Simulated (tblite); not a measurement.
## Geometry relaxation, with input and output: C5H7AlS

System: C5H7AlS, SMILES Cc1ccs[c]1[AlH2].
Method: GFN2-xTB geometry optimisation, gas phase (tblite 0.8.0).

It belongs to a series of runs on one base structure; here: constitutional isomer.

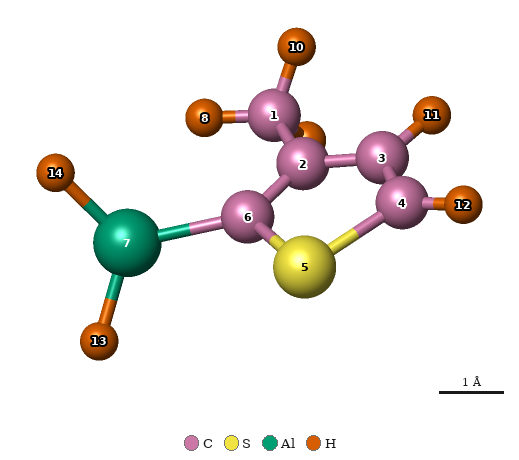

The structure as given in the input (ball-and-stick view, seen at a tilt; atoms are numbered from 1 in the order of the input). Sticks mark near contacts. Bond lengths as drawn: Al–C 1.97 Å, Al–H 1.60 Å, C–C 1.34 to 1.52 Å, C–H 1.09 to 1.13 Å and C–S 1.90 Å.

## The input
```
{"job": {"kind": "relax", "xc": "GFN2-xTB", "basis": "xTB"}, "charge": 0, "multiplicity": 1}
C      0.148400     1.664100    -0.389900
C     -0.383100     0.280600    -0.066600
C     -1.687400    -0.008800    -0.036800
C     -2.070300    -1.265900     0.255700
S     -0.514100    -2.305600     0.595400
C      0.481600    -0.734200     0.230600
Al     2.448600    -0.703100     0.303600
H      1.212300     1.570900    -0.600600
H     -0.111600     2.364800     0.416500
H     -0.407500     2.020600    -1.308800
H     -2.468600     0.767200    -0.268600
H     -3.084200    -1.655300     0.319900
H      3.156500    -1.343700     1.588300
H      3.278600    -0.651900    -1.060900
```

The first line tells a small driver script what to run in tblite; the rest is the geometry in Å.

Run as:
```bash
OMP_NUM_THREADS=1 python <driver script> task.json out
```

## The program's output
```
step      E/eV     max force
  0    -504.19427    4.775
  1    -504.66504    2.561
  2    -504.85605    1.155
  3    -504.94757    0.851
  4    -504.97952    0.628
  5    -505.03320    0.471
  6    -505.04728    0.426
  7    -505.05728    0.173
  8    -505.06037    0.146
  9    -505.06240    0.118
 10    -505.06410    0.132
 11    -505.06608    0.133
 12    -505.06799    0.150
 13    -505.06958    0.131
 14    -505.07076    0.104
 15    -505.07182    0.105
 16    -505.07296    0.114
 17    -505.07397    0.094
 18    -505.07463    0.064
 19    -505.07506    0.063
 20    -505.07538    0.061
 21    -505.07563    0.041
 22    -505.07580    0.029
 23    -505.07591    0.029
 24    -505.07603    0.030
 25    -505.07622    0.043
 26    -505.07646    0.055
 27    -505.07671    0.049
 28    -505.07693    0.031
 29    -505.07709    0.036
 30    -505.07723    0.033
 31    -505.07736    0.028
 32    -505.07750    0.032
 33    -505.07769    0.049
 34    -505.07795    0.064
 35    -505.07830    0.060
 36    -505.07874    0.059
 37    -505.07925    0.071
 38    -505.07984    0.083
 39    -505.08051    0.075
 40    -505.08111    0.053
 41    -505.08149    0.047
 42    -505.08169    0.042
 43    -505.08185    0.036
 44    -505.08204    0.038
 45    -505.08219    0.036
 46    -505.08230    0.027
 47    -505.08237    0.021
 48    -505.08246    0.028
 49    -505.08256    0.032
 50    -505.08268    0.030
 51    -505.08274    0.018
 52    -505.08278    0.019
 53    -505.08282    0.019
 54    -505.08289    0.031
 55    -505.08299    0.034
 56    -505.08307    0.023
 57    -505.08311    0.016
 58    -505.08313    0.014
 59    -505.08316    0.015
 60    -505.08319    0.014
 61    -505.08321    0.013
 62    -505.08323    0.009
```

## Trajectory as extended XYZ (Å, eV, eV/Å), 8 of the 63 frames kept, from step=0 to step=62
```
14
Properties=species:S:1:pos:R:3:forces:R:3 step=0 energy=-504.19427
C     0.1484    1.6641   -0.3899   -1.3830  -0.2070  -0.7720
C    -0.3831    0.2806   -0.0666    3.4600   1.2270  -0.0020
C    -1.6874   -0.0088   -0.0368   -4.7600   0.2090  -0.3180
C    -2.0703   -1.2659    0.2557    1.7090  -1.5950   0.5740
S    -0.5141   -2.3056    0.5954   -1.3610   3.3770  -0.9600
C     0.4816   -0.7342    0.2306   -0.4360  -1.6380   0.5190
Al    2.4486   -0.7031    0.3036    0.1320  -1.1070  -0.2080
H     1.2123    1.5709   -0.6006    0.1550   0.3340   0.1410
H    -0.1116    2.3648    0.4165    0.4350  -0.2240  -0.2210
H    -0.4075    2.0206   -1.3088    0.7830  -0.2410   0.8100
H    -2.4686    0.7672   -0.2686    0.7460  -0.7880   0.2420
H    -3.0842   -1.6553    0.3199    0.7640  -0.0830   0.0330
H     3.1565   -1.3437    1.5883   -0.0800   0.4730  -0.3310
H     3.2786   -0.6519   -1.0609   -0.1630   0.2610   0.4920
14
Properties=species:S:1:pos:R:3:forces:R:3 step=9 energy=-505.06240
C     0.1467    1.6599   -0.4097    0.0070  -0.0540   0.0260
C    -0.3688    0.3019   -0.0688   -0.1030  -0.0110  -0.0210
C    -1.7533    0.0177   -0.0481   -0.0090  -0.0320   0.0050
C    -2.0159   -1.2751    0.2723   -0.0680   0.0140   0.0020
S    -0.5852   -2.1753    0.5618    0.0160   0.0280   0.0040
C     0.4369   -0.7769    0.2439   -0.0340   0.0610  -0.0720
Al    2.4007   -0.8699    0.2691    0.0100   0.0620   0.0280
H     1.2253    1.6238   -0.5808    0.0380  -0.0020   0.0110
H    -0.0621    2.3536    0.4051    0.0310   0.0420  -0.0270
H    -0.3567    2.0212   -1.3054    0.0960   0.0690  -0.0070
H    -2.5105    0.7540   -0.2678    0.0370  -0.0820   0.0240
H    -2.9747   -1.7490    0.3465    0.0160  -0.0550   0.0300
H     3.1611   -1.2782    1.5543    0.0000  -0.0310   0.0070
H     3.2558   -0.6082   -0.9946   -0.0360  -0.0070  -0.0120
14
Properties=species:S:1:pos:R:3:forces:R:3 step=18 energy=-505.07463
C     0.1559    1.6639   -0.4132    0.0300  -0.0120   0.0170
C    -0.3915    0.3118   -0.0862   -0.0370   0.0250  -0.0100
C    -1.7722    0.0095   -0.0514   -0.0080  -0.0160   0.0140
C    -2.0163   -1.2851    0.2817   -0.0110  -0.0030  -0.0180
S    -0.5714   -2.1669    0.5577    0.0100   0.0140   0.0070
C     0.4265   -0.7598    0.2220   -0.0180   0.0610  -0.0030
Al    2.3893   -0.8459    0.2774   -0.0030  -0.0240  -0.0230
H     1.2392    1.5933   -0.5511    0.0460  -0.0200   0.0000
H    -0.0405    2.3673    0.3966   -0.0380  -0.0060   0.0040
H    -0.2931    2.0620   -1.3226    0.0060  -0.0440   0.0130
H    -2.5457    0.7297   -0.2618    0.0320  -0.0310   0.0030
H    -2.9612   -1.7847    0.3728    0.0050   0.0240   0.0070
H     3.1510   -1.2914    1.5530   -0.0230   0.0080  -0.0020
H     3.2293   -0.6041   -0.9971    0.0090   0.0240  -0.0090
14
Properties=species:S:1:pos:R:3:forces:R:3 step=27 energy=-505.07671
C     0.1629    1.6612   -0.4086    0.0050   0.0040  -0.0100
C    -0.3963    0.3150   -0.0841   -0.0120   0.0100  -0.0290
C    -1.7759    0.0081   -0.0513    0.0030  -0.0070   0.0200
C    -2.0151   -1.2873    0.2826    0.0020   0.0050   0.0140
S    -0.5653   -2.1615    0.5629   -0.0380  -0.0310  -0.0040
C     0.4255   -0.7530    0.2213   -0.0310   0.0100   0.0070
Al    2.3865   -0.8412    0.2632   -0.0100   0.0060   0.0030
H     1.2490    1.5809   -0.5282    0.0150   0.0010   0.0230
H    -0.0486    2.3709    0.3919   -0.0140   0.0000  -0.0130
H    -0.2664    2.0495   -1.3307   -0.0040   0.0000  -0.0050
H    -2.5546    0.7216   -0.2640    0.0390  -0.0100   0.0050
H    -2.9608   -1.7843    0.3824    0.0240   0.0070  -0.0060
H     3.1268   -1.2937    1.5465    0.0150  -0.0060  -0.0030
H     3.2315   -0.5866   -1.0061    0.0070   0.0110  -0.0030
14
Properties=species:S:1:pos:R:3:forces:R:3 step=35 energy=-505.07830
C     0.1691    1.6541   -0.4095   -0.0110   0.0060   0.0140
C    -0.3950    0.3097   -0.0852   -0.0280   0.0110  -0.0030
C    -1.7750    0.0079   -0.0448   -0.0190  -0.0050  -0.0070
C    -2.0194   -1.2854    0.2949   -0.0020   0.0060  -0.0330
S    -0.5721   -2.1662    0.5662   -0.0420  -0.0260   0.0150
C     0.4210   -0.7616    0.2227   -0.0070   0.0190  -0.0260
Al    2.3799   -0.8320    0.2501    0.0570  -0.0130   0.0150
H     1.2605    1.5773   -0.4824   -0.0090   0.0070  -0.0130
H    -0.0776    2.3744    0.3706   -0.0080   0.0030   0.0210
H    -0.2303    2.0320   -1.3496    0.0270  -0.0340  -0.0200
H    -2.5475    0.7253   -0.2633    0.0030  -0.0070   0.0190
H    -2.9661   -1.7821    0.3898    0.0300   0.0260   0.0100
H     3.1170   -1.3014    1.5280    0.0270  -0.0060   0.0040
H     3.2347   -0.5527   -1.0097   -0.0190   0.0130   0.0040
14
Properties=species:S:1:pos:R:3:forces:R:3 step=44 energy=-505.08204
C     0.1783    1.6369   -0.4095    0.0070   0.0020   0.0030
C    -0.3936    0.2956   -0.0890   -0.0130   0.0130   0.0140
C    -1.7770    0.0116   -0.0385   -0.0090  -0.0110   0.0050
C    -2.0333   -1.2785    0.3028    0.0020  -0.0030  -0.0010
S    -0.5947   -2.1761    0.5654   -0.0250  -0.0280  -0.0070
C     0.4140   -0.7845    0.2128    0.0000   0.0240   0.0020
Al    2.3790   -0.8222    0.2401    0.0350  -0.0060   0.0070
H     1.2728    1.5773   -0.3759    0.0080   0.0060  -0.0060
H    -0.1574    2.3785    0.3157    0.0110   0.0110  -0.0180
H    -0.1270    1.9672   -1.4017   -0.0040  -0.0100   0.0060
H    -2.5427    0.7409   -0.2422    0.0100  -0.0150   0.0010
H    -2.9845   -1.7612    0.4165    0.0150   0.0110  -0.0060
H     3.1448   -1.3301    1.4896   -0.0080   0.0010  -0.0160
H     3.2207   -0.4558   -1.0082   -0.0280   0.0040   0.0170
14
Properties=species:S:1:pos:R:3:forces:R:3 step=53 energy=-505.08282
C     0.1828    1.6339   -0.4087    0.0010   0.0000  -0.0040
C    -0.3923    0.2954   -0.0792   -0.0080   0.0070  -0.0050
C    -1.7760    0.0119   -0.0323   -0.0080   0.0000   0.0000
C    -2.0350   -1.2791    0.3024    0.0020   0.0000   0.0000
S    -0.5990   -2.1821    0.5579   -0.0130  -0.0030   0.0130
C     0.4124   -0.7885    0.2178   -0.0030   0.0160   0.0030
Al    2.3769   -0.8207    0.2425    0.0150   0.0020   0.0010
H     1.2771    1.5794   -0.3576   -0.0050  -0.0050  -0.0030
H    -0.1663    2.3906    0.2942    0.0050  -0.0100  -0.0040
H    -0.1071    1.9441   -1.4123    0.0000  -0.0060   0.0050
H    -2.5421    0.7397   -0.2371    0.0050   0.0090   0.0080
H    -2.9888   -1.7561    0.4166    0.0110  -0.0080  -0.0130
H     3.1529   -1.3414    1.4782    0.0000  -0.0070   0.0000
H     3.2039   -0.4277   -1.0046   -0.0030   0.0070  -0.0010
14
Properties=species:S:1:pos:R:3:forces:R:3 step=62 energy=-505.08323
C     0.1847    1.6316   -0.4108   -0.0020  -0.0010   0.0020
C    -0.3930    0.2968   -0.0724   -0.0040  -0.0030  -0.0080
C    -1.7768    0.0134   -0.0296   -0.0040   0.0000   0.0060
C    -2.0360   -1.2788    0.3007    0.0020  -0.0020   0.0010
S    -0.6008   -2.1803    0.5643   -0.0020  -0.0040   0.0050
C     0.4114   -0.7861    0.2283   -0.0010   0.0030   0.0040
Al    2.3764   -0.8177    0.2456    0.0030  -0.0010   0.0000
H     1.2787    1.5742   -0.3568   -0.0040   0.0030  -0.0060
H    -0.1644    2.3946    0.2847    0.0030  -0.0010   0.0000
H    -0.1035    1.9320   -1.4177    0.0050   0.0020   0.0060
H    -2.5410    0.7444   -0.2299   -0.0020  -0.0020  -0.0090
H    -2.9881   -1.7614    0.4033    0.0010   0.0060   0.0010
H     3.1579   -1.3545    1.4713    0.0020  -0.0040  -0.0050
H     3.1935   -0.4088   -1.0031    0.0020   0.0050   0.0040
```

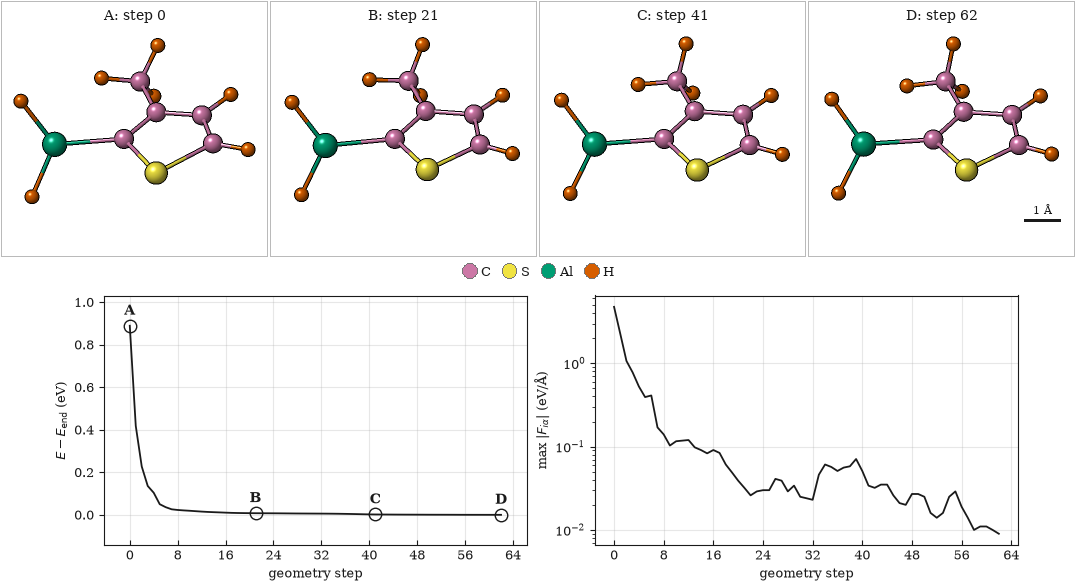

Frames of the relaxation (ball-and-stick view, seen at a tilt) above the curves, on which the letters mark them (steps are counted from 0).

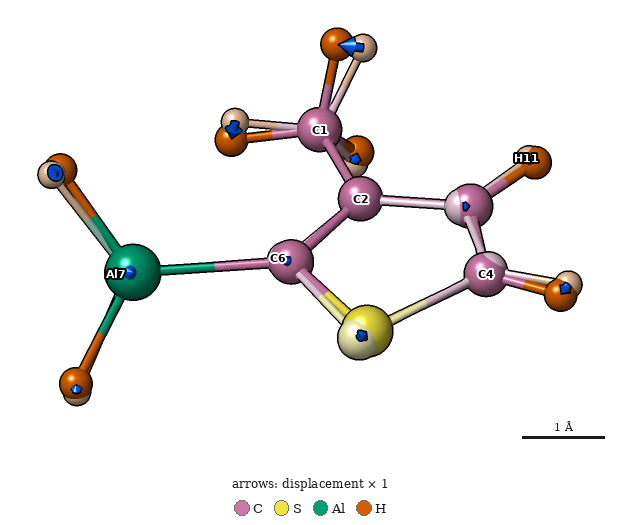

Start (faint) and end (solid) with the displacements as blue arrows, at true length (ball-and-stick view, seen at a tilt). The two geometries are laid on each other by the best rigid fit. The largest move after the best rigid fit is that of H10, 0.34 Å. By element the largest moves are H 0.34 Å, S 0.16 Å, Al 0.15 Å, C 0.09 Å. Among the contacts that change: C4–S5 1.902 → 1.715 Å, S5–C6 1.896 → 1.755 Å, C2–C3 1.336 → 1.413 Å, Al7–H13 1.601 → 1.550 Å. Among the angles that change: H8–C1–H9 115.3° → 108.9°, C2–C3–C4 119.0° → 112.6°, C4–S5–C6 86.7° → 92.0°. Over 62 geometry steps the energy falls by 0.889 eV. The largest force component goes from 4.8 to 0.009 eV/Å. (Atoms are counted from 1 in the order of the input.)

## Results in brief

```json
{"quantity": "outcome", "value": "converged"}
{"quantity": "total energy", "value": "−505.0832 eV"}
{"quantity": "hardware", "value": "1 CPU thread, shared host"}
{"quantity": "wall time", "value": "0.67 s"}
{"quantity": "peak memory", "value": "0.18 GiB"}
```

Hardware used: one thread of Arm Neoverse N1. The machine was shared with other jobs.
